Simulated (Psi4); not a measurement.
# C2H3BF− (SMILES C#C[BH2-]F): BHLYP/aug-cc-pVDZ

Aim: the vertical ionisation energy of C2H3BF− at BHLYP/aug-cc-pVDZ, from 2 runs. Input form: a Python script.

The calculation is run with Psi4 1.11.

2 further runs of the same task are left out: 2 set aside as unsound or not needed.

### Step 1. Starting point

The species is C2H3BF− (7 atoms), meant as a singlet with charge -1. SMILES: `C#C[BH2-]F`. The shape is that of a GFN2-xTB optimisation.

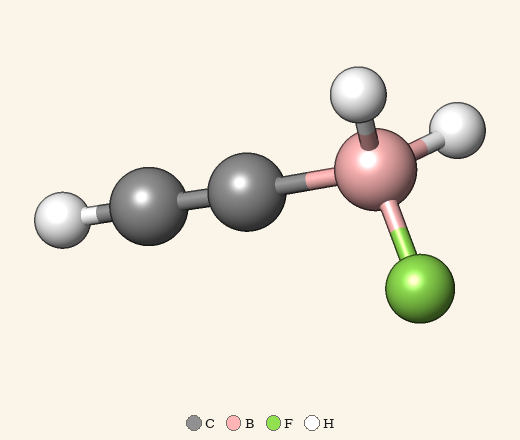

The structure, seen from a chosen angle (carbon grey, boron pink, fluorine green, hydrogen white).

### Step 2. Energy and forces at BHLYP/aug-cc-pVDZ

Contents of c2h3bf.xyz:

```xyz
7
C2H3BF
C     -1.187890     1.129420    -0.749220
C     -0.389280     0.381270    -0.248580
B      0.683210    -0.571370     0.416930
F      0.184850    -1.935810     0.437620
H     -1.897590     1.778800    -1.193510
H      0.887120    -0.225400     1.576110
H      1.719590    -0.556920    -0.239360
```

Contents of job.py:

```python
import psi4

psi4.set_memory('1600 MB')
psi4.set_num_threads(1)
psi4.set_output_file('c2h3bf.out', False)

with open('c2h3bf.xyz') as f:
    atoms = ''.join(f.readlines()[2:])
mol = psi4.geometry('-1 1\n' + atoms + 'symmetry c1\nno_reorient\nno_com')

psi4.set_options({
    'basis': 'aug-cc-pVDZ',
    'puream': True,
    'e_convergence': 1e-09,
    'd_convergence': 1e-08,
    'scf_type': 'pk',
    'dft_radial_points': 99,
    'dft_spherical_points': 590,
})

E, wfn = psi4.gradient('BHHLYP', return_wfn=True)
psi4.oeprop(wfn, 'QUADRUPOLE', 'MAYER_INDICES', 'LOWDIN_CHARGES', title='BHHLYP')
print('gradient / Eh bohr^-1')
print(E.np.round(6))
print(f'energy = {wfn.energy():.10f} Eh')
```

The run is started by

```sh
$ python job.py
```

c2h3bf.out:

```text
[...]
  Running in c1 symmetry.
[...]
  Nuclear repulsion =   87.442701611003159
[...]
  Multiplicity = 1
[...]
  Nalpha       = 15
  Nbeta        = 15
[...]
    Number of basis functions: 119
[...]
   @RKS iter   1:  -202.39426437539771   -9.57388e-01   5.48997e-03 ADIIS/DIIS
[...]
   @RKS iter  12:  -202.65614326900194   -1.31024e-11   3.73752e-09 DIIS
[...]
    Orbital Energies [Eh]
    ---------------------
    Doubly Occupied:
       1A    -25.054747     2A    -10.397740     3A    -10.394175
       4A     -6.871504     5A     -1.081650     6A     -0.671894
       7A     -0.459404     8A     -0.404573     9A     -0.307631
      10A     -0.288011    11A     -0.284879    12A     -0.180356
      13A     -0.174639    14A     -0.145958    15A     -0.113297
[...]
  @RKS Final Energy:  -202.65614326900194
   => Energetics <=
    Nuclear Repulsion Energy =             87.4427016110031587
    One-Electron Energy =                -456.5912135033996719
    Two-Electron Energy =                 180.3094659120525023
    DFT Exchange-Correlation Energy =     -13.8170972886579282
    Empirical Dispersion Energy =           0.0000000000000000
    VV10 Nonlocal Energy =                  0.0000000000000000
    Total Energy =                       -202.6561432690019444
[...]
  -Total Gradient:
     Atom            X                  Y                   Z
    ------   -----------------  -----------------  -----------------
       1        0.015878484402    -0.014671900066     0.010015008859
       2       -0.012579199676     0.010071183169    -0.007673019419
       3       -0.004032565432     0.005412222030    -0.002804733083
       4        0.003575949431     0.006977838253     0.000371416407
       5        0.001680309450    -0.001543358269     0.001023899090
       6       -0.001798404156    -0.003323445908    -0.001485450734
       7       -0.002733381157    -0.002943563808     0.000552638781
[...]
 Multipole Moments:
 ------------------------------------------------------------------------------------
     Multipole            Electronic (a.u.)      Nuclear  (a.u.)        Total (a.u.)
 ------------------------------------------------------------------------------------
 L = 1.  Multiply by 2.5417464519 to convert [e a0] to [Debye]
 Dipole X            :          6.3848151           -6.9432317           -0.5584166
 Dipole Y            :         20.4908860          -19.3102042            1.1806818
 Dipole Z            :         -0.8110145            0.3395271           -0.4714874
 Magnitude           :                                                    1.3885745
 L = 2.  Multiply by 1.3450342976 to convert [e a0^2] to [Debye ang]
 Quadrupole XX       :        -92.4895849           69.1427934          -23.3467915
 Quadrupole XY       :         67.3255034          -66.5849601            0.7405433
[...]
```

On the terminal:

```text
gradient / Eh bohr^-1
[[ 0.015878 -0.014672  0.010015]
 [-0.012579  0.010071 -0.007673]
 [-0.004033  0.005412 -0.002805]
 [ 0.003576  0.006978  0.000371]
 [ 0.00168  -0.001543  0.001024]
 [-0.001798 -0.003323 -0.001485]
 [-0.002733 -0.002944  0.000553]]
energy = -202.6561432690 Eh
```

It took 26 s on 1 thread of Intel Xeon 6975P-C (Granite Rapids), shared host; peak memory 0.73 GiB.

### Step 3. Doublet neutral C2H3BF: a single-point energy at UBHLYP/aug-cc-pVDZ

c2h3bf.xyz is that of step 2.

Contents of c2h3bf.py:

```python
import psi4

psi4.set_memory(1600000000)
psi4.set_num_threads(1)
psi4.core.set_output_file('psi4.out', False)

with open('c2h3bf.xyz') as f:
    atoms = ''.join(f.readlines()[2:])
mol = psi4.geometry('0 2\n' + atoms + 'symmetry c1\nno_reorient\nno_com')

psi4.set_options({
    'reference': 'uks',
    'puream': True,
    'e_convergence': 1e-09,
    'd_convergence': 1e-08,
    'scf_type': 'pk',
    'dft_radial_points': 99,
    'dft_spherical_points': 590,
    'maxiter': 200,
})

E, wfn = psi4.energy('bhhlyp/aug-cc-pVDZ', return_wfn=True)
psi4.oeprop(wfn, 'LOWDIN_CHARGES', 'WIBERG_LOWDIN_INDICES', 'MULLIKEN_CHARGES')
print(f'bhhlyp/aug-cc-pVDZ energy: {E:.10f} Eh')
for k, v in sorted(psi4.core.scalar_variables().items()):
    print(f'{k:45s} {v:18.10f}')
```

The run is started by

```sh
$ python c2h3bf.py
```

psi4.out, shortened:

```text
[...]
  Running in c1 symmetry.
[...]
  Nuclear repulsion =   87.442701611003159
[...]
  Multiplicity = 2
[...]
  Nalpha       = 15
  Nbeta        = 14
[...]
    Number of basis functions: 119
[...]
   @UKS iter   1:  -202.34272826531208   -9.05852e-01   4.33877e-03 DIIS/ADIIS
[...]
   @UKS iter  17:  -202.50050185475280   -4.12115e-12   4.86255e-09 DIIS
[...]
   @S^2 Observed:                7.733607788E-01
[...]
  @UKS Final Energy:  -202.50050185475280
   => Energetics <=
    Nuclear Repulsion Energy =             87.4427016110031587
    One-Electron Energy =                -449.5996680449161431
    Two-Electron Energy =                 173.3039547484272305
    DFT Exchange-Correlation Energy =     -13.6474901692670425
    Empirical Dispersion Energy =           0.0000000000000000
    VV10 Nonlocal Energy =                  0.0000000000000000
    Total Energy =                       -202.5005018547527982
[...]
 Multipole Moments:
 ------------------------------------------------------------------------------------
     Multipole            Electronic (a.u.)      Nuclear  (a.u.)        Total (a.u.)
 ------------------------------------------------------------------------------------
 L = 1.  Multiply by 2.5417464519 to convert [e a0] to [Debye]
 Dipole X            :          6.5151685           -6.9432317           -0.4280633
 Dipole Y            :         20.6871194          -19.3102042            1.3769152
 Dipole Z            :         -0.7864147            0.3395271           -0.4468876
 Magnitude           :                                                    1.5095834
[...]
  Mulliken Charges: (a.u.)
   Center  Symbol    Alpha    Beta     Spin     Total
       1     C     2.52808  2.05874  0.46934  1.41318
       2     C     3.27604  3.30980 -0.03375 -0.58584
       3     B     2.87627  2.69113  0.18515 -0.56740
       4     F     4.82134  4.75768  0.06365 -0.57902
       5     H     0.75863  0.78777 -0.02914 -0.54640
       6     H     0.36999  0.19753  0.17246  0.43248
       7     H     0.36964  0.19735  0.17229  0.43301
   Total alpha = 15.00000, Total beta = 14.00000, Total charge =  0.00000
  Lowdin Charges: (a.u.)
[...]
```

On the terminal:

```text
bhhlyp/aug-cc-pVDZ energy: -202.5005018548 Eh
CURRENT ENERGY                                   -202.5005018548
CURRENT REFERENCE ENERGY                         -202.5005018548
DD SOLVATION ENERGY                                 0.0000000000
DFT FUNCTIONAL TOTAL ENERGY                      -202.5005018548
DFT TOTAL ENERGY                                 -202.5005018548
DFT VV10 ENERGY                                     0.0000000000
DFT XC ENERGY                                     -13.6474901693
GRID ELECTRONS ALPHA                               14.9999999207
GRID ELECTRONS BETA                                13.9999998649
GRID ELECTRONS TOTAL                               28.9999997856
NUCLEAR REPULSION ENERGY                           87.4427016110
ONE-ELECTRON ENERGY                              -449.5996680449
PCM POLARIZATION ENERGY                             0.0000000000
PE ENERGY                                           0.0000000000
SCF ITERATION ENERGY                             -202.5005018548
SCF ITERATIONS                                     17.0000000000
SCF TOTAL ENERGY                                 -202.5005018548
TWO-ELECTRON ENERGY                               173.3039547484
XC GRID RADIAL POINTS                              99.0000000000
XC GRID SPHERICAL POINTS                          590.0000000000
XC GRID TOTAL POINTS                           394568.0000000000
```

Wall time 36 s (1 thread of Intel Xeon 6975P-C (Granite Rapids), shared host); peak memory 0.74 GiB.

### Step 4. Summary of results

At BHLYP/aug-cc-pVDZ:

| quantity | value |
| --- | --- |
| singlet C2H3BF−: total energy | -202.65614 Eh |
| singlet C2H3BF−: HOMO energy | -3.08 eV |
| singlet C2H3BF−: LUMO energy | 3.00 eV |
| singlet C2H3BF−: HOMO–LUMO gap (to an unbound level, set by the basis) | 6.08 eV |
| singlet C2H3BF−: largest force on an atom | 1.225 eV/Å |
| doublet neutral C2H3BF: total energy | -202.50050 Eh |
| doublet neutral C2H3BF: dipole moment | 3.84 D |
| doublet neutral C2H3BF: HOMO energy (highest over α and β) | -9.90 eV |
| doublet neutral C2H3BF: LUMO energy (lowest over α and β) | -5.42 eV |
| doublet neutral C2H3BF: ⟨S²⟩ | 0.773 |
| vertical detachment energy (to the doublet neutral) | 4.235 eV |

**Reading.** Removing an electron at fixed nuclei costs 4.24 eV (98 kcal/mol). The largest force (singlet C2H3BF−) is 1.23 eV/Å: the shape isn't a stationary point for this species at this level. The negative HOMO energy of the first species, 3.08 eV, lies 1.15 eV below that difference. Mulliken charges (doublet neutral C2H3BF) run from -0.59 on C2 to +1.41 on C1; in a basis this large or diffuse they mean little.
